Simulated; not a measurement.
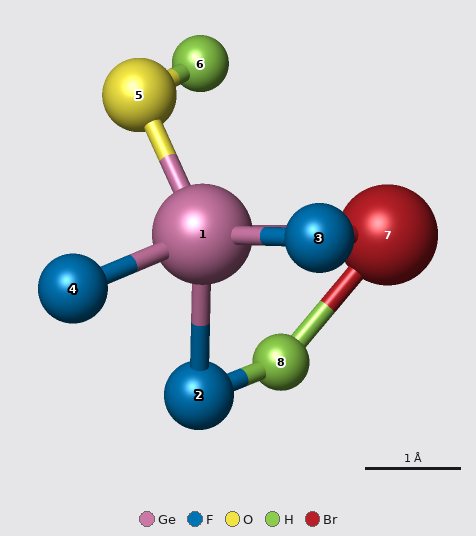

Fig. 1: The structure as given in the input (ball-and-stick view, seen at a tilt; atoms are numbered from 1 in the order of the input). Sticks mark near contacts.

**Molecular dynamics of GeH2BrOF3 (part 1 of 4)**

- system: GeH2BrOF3
- method: RKS PBE-D4/def2-SVP

It belongs to a series of runs on one base structure; here: dynamics from the highest image of the converged band. Figures and captions count atoms from 1; the log counts them from 0 in places.

**The input**
```yaml
crystal:
  periodic: [false, false, false]
  atoms:
    - { symbol: Ge, position_ang: [0.006797, -0.189774, 0.010691] }
    - { symbol: F, position_ang: [0.191081, 0.162042, 1.943437] }
    - { symbol: F, position_ang: [1.474721, 0.191935, -0.827788] }
    - { symbol: F, position_ang: [-0.842429, 1.313086, -0.126445] }
    - { symbol: O, position_ang: [-1.217116, -1.314262, -0.56679] }
    - { symbol: H, position_ang: [-0.899793, -2.224341, -0.386104] }
    - { symbol: Br, position_ang: [1.299461, -2.238693, 1.211055] }
    - { symbol: H, position_ang: [0.719579, -0.813695, 2.075045] }
basis:
  gaussian: { orbitals: def2-SVP }
hamiltonian:
  xc: pbe
  dispersion: d4
md:
  timestep: 0.5
  n_steps: 200
  ensemble: nve
  temperature: 300.0
  initial_velocities: maxwell_boltzmann
  seed: 6194
```

Hardware: 4 threads of Arm Neoverse V1, 24 GiB of memory available, shared host.

Launched with:
```bash
dft run input.yaml --threads 4 --pin off --max-ram 5120MiB --backend cpu --events-out ev --progress --plain --runs-dir out
```

**What the program printed**
```
Engine: dft, aarch64-unknown-linux-gnu
Functional definition: PBE
  parameter kappa = 0.804
  parameter beta = 0.06672455060314922
  exchange = pbe_x(kappa = kappa, mu = beta*pi^2/3)
  correlation = pbe_c(beta = beta)
1399 factors; their error is unknown
mean field evaluation 1: about -136736.2081 eV, gradient 7.6e1 eV
mean field evaluation 2: about -136676.2953 eV, gradient 1.9e2 eV
mean field evaluation 4: about -136745.0384 eV, gradient 1.7e1 eV
mean field evaluation 8: about -136745.4990 eV, gradient 2.0e-1 eV
mean field evaluation 16: about -136745.3804 eV, gradient 2.2e-3 eV
mean field -136745.38036178 eV, -5025.3000389477 hartree, gradient 3.5e-5 eV, S^2 0.000000; 0 other end points of the search recorded, 0 dependent functions left out
the calculation of the forces begins
reference -136745.38039282 eV, -5025.3000400882 hartree; 52, 52 occupied and 78, 78 virtual orbitals, 1399 factors
md step     0: t =     0.00 fs  T =   300.0 K  F+E_penalty+E_count = -136745.57871466 eV  E_kin = 0.232668 eV  conserved = -136745.34604666 eV  (30 SCF iters)
these checks for a lower state are left out or cut short: starts, cluster_reference, orbital_swaps, neighbouring_geometries, increment
1399 factors; their error is unknown
mean field -136745.37958573 eV, -5025.3000104283 hartree, gradient 1.0e-5 eV, S^2 0.000000; 0 other end points of the search recorded, 0 dependent functions left out
the calculation of the forces begins
reference -136745.37961676 eV, -5025.3000115684 hartree; 52, 52 occupied and 78, 78 virtual orbitals, 1399 factors
md step     1: t =     0.50 fs  T =   298.9 K  F+E_penalty+E_count = -136745.57783592 eV  E_kin = 0.231788 eV  conserved = -136745.34604755 eV  (31 SCF iters)
[... from here on the SCF iterations and repeated set-up lines of each step are left out, up to the last step ...]
md step     2: t =     1.00 fs  T =   295.5 K  F+E_penalty+E_count = -136745.57523451 eV  E_kin = 0.229190 eV  conserved = -136745.34604426 eV  (30 SCF iters)
md step     3: t =     1.50 fs  T =   290.0 K  F+E_penalty+E_count = -136745.57097876 eV  E_kin = 0.224942 eV  conserved = -136745.34603717 eV  (31 SCF iters)
md step     4: t =     2.00 fs  T =   282.6 K  F+E_penalty+E_count = -136745.56519915 eV  E_kin = 0.219173 eV  conserved = -136745.34602654 eV  (31 SCF iters)
md step     5: t =     2.50 fs  T =   273.4 K  F+E_penalty+E_count = -136745.55808329 eV  E_kin = 0.212071 eV  conserved = -136745.34601243 eV  (31 SCF iters)
md step     6: t =     3.00 fs  T =   262.9 K  F+E_penalty+E_count = -136745.54987390 eV  E_kin = 0.203879 eV  conserved = -136745.34599494 eV  (31 SCF iters)
md step     7: t =     3.50 fs  T =   251.3 K  F+E_penalty+E_count = -136745.54086619 eV  E_kin = 0.194893 eV  conserved = -136745.34597362 eV  (31 SCF iters)
md step     8: t =     4.00 fs  T =   239.1 K  F+E_penalty+E_count = -136745.53140498 eV  E_kin = 0.185454 eV  conserved = -136745.34595051 eV  (31 SCF iters)
md step     9: t =     4.50 fs  T =   226.9 K  F+E_penalty+E_count = -136745.52186753 eV  E_kin = 0.175941 eV  conserved = -136745.34592644 eV  (31 SCF iters)
md step    10: t =     5.00 fs  T =   215.0 K  F+E_penalty+E_count = -136745.51264338 eV  E_kin = 0.166740 eV  conserved = -136745.34590336 eV  (29 SCF iters)
md step    11: t =     5.50 fs  T =   204.0 K  F+E_penalty+E_count = -136745.50410374 eV  E_kin = 0.158220 eV  conserved = -136745.34588349 eV  (30 SCF iters)
md step    12: t =     6.00 fs  T =   194.3 K  F+E_penalty+E_count = -136745.49656769 eV  E_kin = 0.150699 eV  conserved = -136745.34586859 eV  (30 SCF iters)
md step    13: t =     6.50 fs  T =   186.2 K  F+E_penalty+E_count = -136745.49027182 eV  E_kin = 0.144411 eV  conserved = -136745.34586056 eV  (29 SCF iters)
md step    14: t =     7.00 fs  T =   179.8 K  F+E_penalty+E_count = -136745.48534409 eV  E_kin = 0.139484 eV  conserved = -136745.34586030 eV  (30 SCF iters)
md step    15: t =     7.50 fs  T =   175.3 K  F+E_penalty+E_count = -136745.48178815 eV  E_kin = 0.135920 eV  conserved = -136745.34586848 eV  (29 SCF iters)
md step    16: t =     8.00 fs  T =   172.3 K  F+E_penalty+E_count = -136745.47947669 eV  E_kin = 0.133591 eV  conserved = -136745.34588576 eV  (30 SCF iters)
md step    17: t =     8.50 fs  T =   170.5 K  F+E_penalty+E_count = -136745.47815309 eV  E_kin = 0.132242 eV  conserved = -136745.34591102 eV  (29 SCF iters)
md step    18: t =     9.00 fs  T =   169.6 K  F+E_penalty+E_count = -136745.47744874 eV  E_kin = 0.131506 eV  conserved = -136745.34594224 eV  (30 SCF iters)
md step    19: t =     9.50 fs  T =   168.8 K  F+E_penalty+E_count = -136745.47691751 eV  E_kin = 0.130942 eV  conserved = -136745.34597567 eV  (30 SCF iters)
md step    20: t =    10.00 fs  T =   167.7 K  F+E_penalty+E_count = -136745.47609828 eV  E_kin = 0.130093 eV  conserved = -136745.34600507 eV  (29 SCF iters)
md step    21: t =    10.50 fs  T =   165.8 K  F+E_penalty+E_count = -136745.47461237 eV  E_kin = 0.128591 eV  conserved = -136745.34602166 eV  (30 SCF iters)
md step    22: t =    11.00 fs  T =   162.8 K  F+E_penalty+E_count = -136745.47229232 eV  E_kin = 0.126275 eV  conserved = -136745.34601705 eV  (30 SCF iters)
md step    23: t =    11.50 fs  T =   159.0 K  F+E_penalty+E_count = -136745.46930894 eV  E_kin = 0.123324 eV  conserved = -136745.34598543 eV  (30 SCF iters)
md step    24: t =    12.00 fs  T =   155.1 K  F+E_penalty+E_count = -136745.46624384 eV  E_kin = 0.120314 eV  conserved = -136745.34592934 eV  (30 SCF iters)
md step    25: t =    12.50 fs  T =   152.4 K  F+E_penalty+E_count = -136745.46403403 eV  E_kin = 0.118171 eV  conserved = -136745.34586282 eV  (29 SCF iters)
md step    26: t =    13.00 fs  T =   152.1 K  F+E_penalty+E_count = -136745.46374883 eV  E_kin = 0.117940 eV  conserved = -136745.34580867 eV  (30 SCF iters)
md step    27: t =    13.50 fs  T =   155.3 K  F+E_penalty+E_count = -136745.46624081 eV  E_kin = 0.120451 eV  conserved = -136745.34578971 eV  (30 SCF iters)
md step    28: t =    14.00 fs  T =   162.4 K  F+E_penalty+E_count = -136745.47180290 eV  E_kin = 0.125985 eV  conserved = -136745.34581761 eV  (31 SCF iters)
md step    29: t =    14.50 fs  T =   172.9 K  F+E_penalty+E_count = -136745.47999746 eV  E_kin = 0.134111 eV  conserved = -136745.34588615 eV  (31 SCF iters)
md step    30: t =    15.00 fs  T =   185.4 K  F+E_penalty+E_count = -136745.48975130 eV  E_kin = 0.143777 eV  conserved = -136745.34597444 eV  (30 SCF iters)
md step    31: t =    15.50 fs  T =   198.1 K  F+E_penalty+E_count = -136745.49967143 eV  E_kin = 0.153614 eV  conserved = -136745.34605703 eV  (31 SCF iters)
md step    32: t =    16.00 fs  T =   209.3 K  F+E_penalty+E_count = -136745.50843207 eV  E_kin = 0.162317 eV  conserved = -136745.34611475 eV  (31 SCF iters)
md step    33: t =    16.50 fs  T =   217.8 K  F+E_penalty+E_count = -136745.51507620 eV  E_kin = 0.168937 eV  conserved = -136745.34613943 eV  (30 SCF iters)
md step    34: t =    17.00 fs  T =   223.1 K  F+E_penalty+E_count = -136745.51915352 eV  E_kin = 0.173020 eV  conserved = -136745.34613306 eV  (31 SCF iters)
md step    35: t =    17.50 fs  T =   225.1 K  F+E_penalty+E_count = -136745.52070346 eV  E_kin = 0.174600 eV  conserved = -136745.34610348 eV  (31 SCF iters)
md step    36: t =    18.00 fs  T =   224.5 K  F+E_penalty+E_count = -136745.52014238 eV  E_kin = 0.174082 eV  conserved = -136745.34606044 eV  (30 SCF iters)
md step    37: t =    18.50 fs  T =   221.9 K  F+E_penalty+E_count = -136745.51811612 eV  E_kin = 0.172103 eV  conserved = -136745.34601304 eV  (31 SCF iters)
md step    38: t =    19.00 fs  T =   218.4 K  F+E_penalty+E_count = -136745.51535877 eV  E_kin = 0.169391 eV  conserved = -136745.34596794 eV  (31 SCF iters)
md step    39: t =    19.50 fs  T =   214.9 K  F+E_penalty+E_count = -136745.51257943 eV  E_kin = 0.166649 eV  conserved = -136745.34593013 eV  (31 SCF iters)
md step    40: t =    20.00 fs  T =   212.1 K  F+E_penalty+E_count = -136745.51037932 eV  E_kin = 0.164477 eV  conserved = -136745.34590274 eV  (31 SCF iters)
md step    41: t =    20.50 fs  T =   210.6 K  F+E_penalty+E_count = -136745.50919940 eV  E_kin = 0.163312 eV  conserved = -136745.34588703 eV  (31 SCF iters)
md step    42: t =    21.00 fs  T =   210.7 K  F+E_penalty+E_count = -136745.50929447 eV  E_kin = 0.163411 eV  conserved = -136745.34588342 eV  (30 SCF iters)
md step    43: t =    21.50 fs  T =   212.5 K  F+E_penalty+E_count = -136745.51072455 eV  E_kin = 0.164833 eV  conserved = -136745.34589175 eV  (30 SCF iters)
md step    44: t =    22.00 fs  T =   215.9 K  F+E_penalty+E_count = -136745.51335576 eV  E_kin = 0.167444 eV  conserved = -136745.34591192 eV  (29 SCF iters)
md step    45: t =    22.50 fs  T =   220.4 K  F+E_penalty+E_count = -136745.51686395 eV  E_kin = 0.170919 eV  conserved = -136745.34594445 eV  (30 SCF iters)
md step    46: t =    23.00 fs  T =   225.3 K  F+E_penalty+E_count = -136745.52073764 eV  E_kin = 0.174750 eV  conserved = -136745.34598761 eV  (29 SCF iters)
md step    47: t =    23.50 fs  T =   229.8 K  F+E_penalty+E_count = -136745.52429912 eV  E_kin = 0.178260 eV  conserved = -136745.34603902 eV  (29 SCF iters)
md step    48: t =    24.00 fs  T =   232.9 K  F+E_penalty+E_count = -136745.52675416 eV  E_kin = 0.180662 eV  conserved = -136745.34609211 eV  (29 SCF iters)
md step    49: t =    24.50 fs  T =   233.6 K  F+E_penalty+E_count = -136745.52730300 eV  E_kin = 0.181168 eV  conserved = -136745.34613515 eV  (29 SCF iters)
md step    50: t =    25.00 fs  T =   231.0 K  F+E_penalty+E_count = -136745.52532455 eV  E_kin = 0.179172 eV  conserved = -136745.34615241 eV  (30 SCF iters)
md step    51: t =    25.50 fs  T =   225.0 K  F+E_penalty+E_count = -136745.52061490 eV  E_kin = 0.174486 eV  conserved = -136745.34612881 eV  (29 SCF iters)
md step    52: t =    26.00 fs  T =   216.0 K  F+E_penalty+E_count = -136745.51360568 eV  E_kin = 0.167547 eV  conserved = -136745.34605839 eV  (29 SCF iters)
md step    53: t =    26.50 fs  T =   205.6 K  F+E_penalty+E_count = -136745.50543448 eV  E_kin = 0.159481 eV  conserved = -136745.34595367 eV  (29 SCF iters)
md step    54: t =    27.00 fs  T =   195.8 K  F+E_penalty+E_count = -136745.49773773 eV  E_kin = 0.151891 eV  conserved = -136745.34584630 eV  (29 SCF iters)
md step    55: t =    27.50 fs  T =   188.7 K  F+E_penalty+E_count = -136745.49215302 eV  E_kin = 0.146373 eV  conserved = -136745.34577999 eV  (29 SCF iters)
md step    56: t =    28.00 fs  T =   185.5 K  F+E_penalty+E_count = -136745.48968795 eV  E_kin = 0.143905 eV  conserved = -136745.34578335 eV  (30 SCF iters)
md step    57: t =    28.50 fs  T =   186.2 K  F+E_penalty+E_count = -136745.49028991 eV  E_kin = 0.144435 eV  conserved = -136745.34585536 eV  (31 SCF iters)
md step    58: t =    29.00 fs  T =   189.4 K  F+E_penalty+E_count = -136745.49286177 eV  E_kin = 0.146897 eV  conserved = -136745.34596461 eV  (31 SCF iters)
md step    59: t =    29.50 fs  T =   193.0 K  F+E_penalty+E_count = -136745.49572835 eV  E_kin = 0.149661 eV  conserved = -136745.34606754 eV  (30 SCF iters)
md step    60: t =    30.00 fs  T =   194.9 K  F+E_penalty+E_count = -136745.49729335 eV  E_kin = 0.151164 eV  conserved = -136745.34612982 eV  (31 SCF iters)
md step    61: t =    30.50 fs  T =   194.0 K  F+E_penalty+E_count = -136745.49656845 eV  E_kin = 0.150430 eV  conserved = -136745.34613801 eV  (29 SCF iters)
md step    62: t =    31.00 fs  T =   189.9 K  F+E_penalty+E_count = -136745.49339519 eV  E_kin = 0.147297 eV  conserved = -136745.34609826 eV  (29 SCF iters)
md step    63: t =    31.50 fs  T =   183.5 K  F+E_penalty+E_count = -136745.48836922 eV  E_kin = 0.142341 eV  conserved = -136745.34602789 eV  (30 SCF iters)
md step    64: t =    32.00 fs  T =   176.2 K  F+E_penalty+E_count = -136745.48258511 eV  E_kin = 0.136639 eV  conserved = -136745.34594574 eV  (31 SCF iters)
md step    65: t =    32.50 fs  T =   169.5 K  F+E_penalty+E_count = -136745.47733303 eV  E_kin = 0.131463 eV  conserved = -136745.34586969 eV  (31 SCF iters)
md step    66: t =    33.00 fs  T =   165.1 K  F+E_penalty+E_count = -136745.47381999 eV  E_kin = 0.128007 eV  conserved = -136745.34581273 eV  (31 SCF iters)
md step    67: t =    33.50 fs  T =   164.0 K  F+E_penalty+E_count = -136745.47295495 eV  E_kin = 0.127171 eV  conserved = -136745.34578385 eV  (31 SCF iters)
md step    68: t =    34.00 fs  T =   166.9 K  F+E_penalty+E_count = -136745.47519692 eV  E_kin = 0.129408 eV  conserved = -136745.34578914 eV  (30 SCF iters)
md step    69: t =    34.50 fs  T =   173.6 K  F+E_penalty+E_count = -136745.48045804 eV  E_kin = 0.134627 eV  conserved = -136745.34583139 eV  (30 SCF iters)
md step    70: t =    35.00 fs  T =   183.3 K  F+E_penalty+E_count = -136745.48806407 eV  E_kin = 0.142154 eV  conserved = -136745.34591002 eV  (30 SCF iters)
md step    71: t =    35.50 fs  T =   194.4 K  F+E_penalty+E_count = -136745.49678610 eV  E_kin = 0.150769 eV  conserved = -136745.34601669 eV  (30 SCF iters)
md step    72: t =    36.00 fs  T =   204.8 K  F+E_penalty+E_count = -136745.50499068 eV  E_kin = 0.158857 eV  conserved = -136745.34613407 eV  (29 SCF iters)
md step    73: t =    36.50 fs  T =   212.4 K  F+E_penalty+E_count = -136745.51094901 eV  E_kin = 0.164720 eV  conserved = -136745.34622866 eV  (29 SCF iters)
md step    74: t =    37.00 fs  T =   215.4 K  F+E_penalty+E_count = -136745.51334631 eV  E_kin = 0.167086 eV  conserved = -136745.34626058 eV  (29 SCF iters)
md step    75: t =    37.50 fs  T =   213.6 K  F+E_penalty+E_count = -136745.51189051 eV  E_kin = 0.165694 eV  conserved = -136745.34619671 eV  (29 SCF iters)
md step    76: t =    38.00 fs  T =   208.5 K  F+E_penalty+E_count = -136745.50777357 eV  E_kin = 0.161735 eV  conserved = -136745.34603852 eV  (29 SCF iters)
md step    77: t =    38.50 fs  T =   203.4 K  F+E_penalty+E_count = -136745.50358357 eV  E_kin = 0.157741 eV  conserved = -136745.34584256 eV  (30 SCF iters)
md step    78: t =    39.00 fs  T =   202.0 K  F+E_penalty+E_count = -136745.50240187 eV  E_kin = 0.156696 eV  conserved = -136745.34570551 eV  (31 SCF iters)
md step    79: t =    39.50 fs  T =   207.1 K  F+E_penalty+E_count = -136745.50634134 eV  E_kin = 0.160634 eV  conserved = -136745.34570752 eV  (30 SCF iters)
md step    80: t =    40.00 fs  T =   218.6 K  F+E_penalty+E_count = -136745.51536758 eV  E_kin = 0.169515 eV  conserved = -136745.34585248 eV  (30 SCF iters)
md step    81: t =    40.50 fs  T =   233.6 K  F+E_penalty+E_count = -136745.52724893 eV  E_kin = 0.181185 eV  conserved = -136745.34606383 eV  (30 SCF iters)
md step    82: t =    41.00 fs  T =   248.2 K  F+E_penalty+E_count = -136745.53869765 eV  E_kin = 0.192459 eV  conserved = -136745.34623905 eV  (30 SCF iters)
md step    83: t =    41.50 fs  T =   258.7 K  F+E_penalty+E_count = -136745.54691652 eV  E_kin = 0.200604 eV  conserved = -136745.34631278 eV  (29 SCF iters)
md step    84: t =    42.00 fs  T =   263.5 K  F+E_penalty+E_count = -136745.55063453 eV  E_kin = 0.204357 eV  conserved = -136745.34627728 eV  (30 SCF iters)
md step    85: t =    42.50 fs  T =   263.2 K  F+E_penalty+E_count = -136745.55027790 eV  E_kin = 0.204112 eV  conserved = -136745.34616630 eV  (29 SCF iters)
md step    86: t =    43.00 fs  T =   259.8 K  F+E_penalty+E_count = -136745.54749230 eV  E_kin = 0.201466 eV  conserved = -136745.34602611 eV  (30 SCF iters)
md step    87: t =    43.50 fs  T =   256.0 K  F+E_penalty+E_count = -136745.54443747 eV  E_kin = 0.198542 eV  conserved = -136745.34589591 eV  (30 SCF iters)
md step    88: t =    44.00 fs  T =   254.5 K  F+E_penalty+E_count = -136745.54315950 eV  E_kin = 0.197357 eV  conserved = -136745.34580205 eV  (30 SCF iters)
md step    89: t =    44.50 fs  T =   257.1 K  F+E_penalty+E_count = -136745.54515322 eV  E_kin = 0.199394 eV  conserved = -136745.34575875 eV  (30 SCF iters)
md step    90: t =    45.00 fs  T =   264.8 K  F+E_penalty+E_count = -136745.55110807 eV  E_kin = 0.205335 eV  conserved = -136745.34577286 eV  (30 SCF iters)
md step    91: t =    45.50 fs  T =   277.1 K  F+E_penalty+E_count = -136745.56078932 eV  E_kin = 0.214944 eV  conserved = -136745.34584557 eV  (30 SCF iters)
md step    92: t =    46.00 fs  T =   292.8 K  F+E_penalty+E_count = -136745.57303368 eV  E_kin = 0.227065 eV  conserved = -136745.34596889 eV  (30 SCF iters)
md step    93: t =    46.50 fs  T =   309.2 K  F+E_penalty+E_count = -136745.58589419 eV  E_kin = 0.239772 eV  conserved = -136745.34612205 eV  (30 SCF iters)
md step    94: t =    47.00 fs  T =   323.3 K  F+E_penalty+E_count = -136745.59700008 eV  E_kin = 0.250734 eV  conserved = -136745.34626561 eV  (29 SCF iters, 3 dispersion substeps)
md step    95: t =    47.50 fs  T =   332.5 K  F+E_penalty+E_count = -136745.60419448 eV  E_kin = 0.257850 eV  conserved = -136745.34634455 eV  (29 SCF iters, 3 dispersion substeps)
md step    96: t =    48.00 fs  T =   335.3 K  F+E_penalty+E_count = -136745.60638520 eV  E_kin = 0.260079 eV  conserved = -136745.34630637 eV  (29 SCF iters, 3 dispersion substeps)
md step    97: t =    48.50 fs  T =   332.9 K  F+E_penalty+E_count = -136745.60430538 eV  E_kin = 0.258167 eV  conserved = -136745.34613843 eV  (29 SCF iters)
md step    98: t =    49.00 fs  T =   328.5 K  F+E_penalty+E_count = -136745.60063656 eV  E_kin = 0.254736 eV  conserved = -136745.34590098 eV  (29 SCF iters)
md step    99: t =    49.50 fs  T =   326.6 K  F+E_penalty+E_count = -136745.59904094 eV  E_kin = 0.253324 eV  conserved = -136745.34571692 eV  (30 SCF iters)
md step   100: t =    50.00 fs  T =   330.9 K  F+E_penalty+E_count = -136745.60231273 eV  E_kin = 0.256615 eV  conserved = -136745.34569774 eV  (29 SCF iters)
md step   101: t =    50.50 fs  T =   341.5 K  F+E_penalty+E_count = -136745.61073955 eV  E_kin = 0.264881 eV  conserved = -136745.34585849 eV  (29 SCF iters)
md step   102: t =    51.00 fs  T =   355.6 K  F+E_penalty+E_count = -136745.62188646 eV  E_kin = 0.275782 eV  conserved = -136745.34610493 eV  (31 SCF iters)
md step   103: t =    51.50 fs  T =   368.3 K  F+E_penalty+E_count = -136745.63198162 eV  E_kin = 0.285675 eV  conserved = -136745.34630702 eV  (30 SCF iters)
md step   104: t =    52.00 fs  T =   375.8 K  F+E_penalty+E_count = -136745.63786211 eV  E_kin = 0.291479 eV  conserved = -136745.34638323 eV  (30 SCF iters)
md step   105: t =    52.50 fs  T =   376.4 K  F+E_penalty+E_count = -136745.63824812 eV  E_kin = 0.291920 eV  conserved = -136745.34632838 eV  (29 SCF iters)
md step   106: t =    53.00 fs  T =   371.0 K  F+E_penalty+E_count = -136745.63388977 eV  E_kin = 0.287702 eV  conserved = -136745.34618819 eV  (29 SCF iters)
md step   107: t =    53.50 fs  T =   362.2 K  F+E_penalty+E_count = -136745.62691435 eV  E_kin = 0.280894 eV  conserved = -136745.34602043 eV  (30 SCF iters)
```

The PBE-D4/def2-SVP dynamics run behind this (8 atoms in its input) took 4.8 min of wall time on 4 threads of Arm Neoverse V1. The machine was shared with other jobs. The program was a development build.
